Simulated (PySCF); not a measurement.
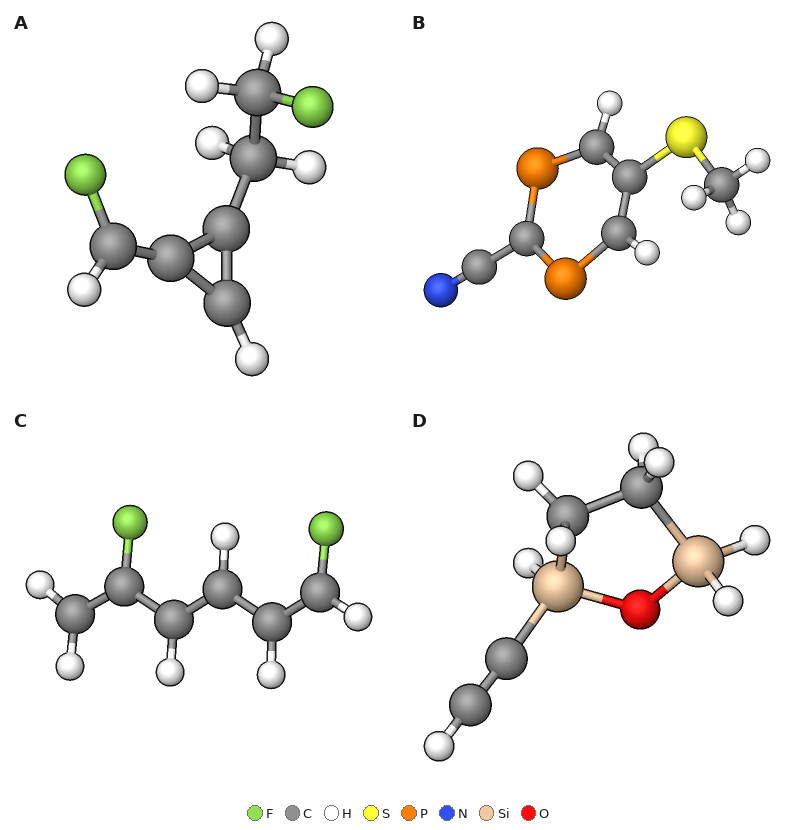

Figure drawn from computed geometries.

Match each picture to its SMILES.
(1) CSc1cpc(C#N)pc1
(2) C#C[Si@H]1CC[SiH2]O1
(3) F/C=C1C=C/1CCF
(4) C=C(F)/C=C/C=C\F

A is (3), B is (1), C is (4), D is (2).

Timing: 4 timed runs behind this (inputs of 14 to 15 atoms) needed 1.8 to 3.4 min of wall time each, on one thread of Arm Neoverse N1. The hosts were shared with other jobs, which can slow a run.
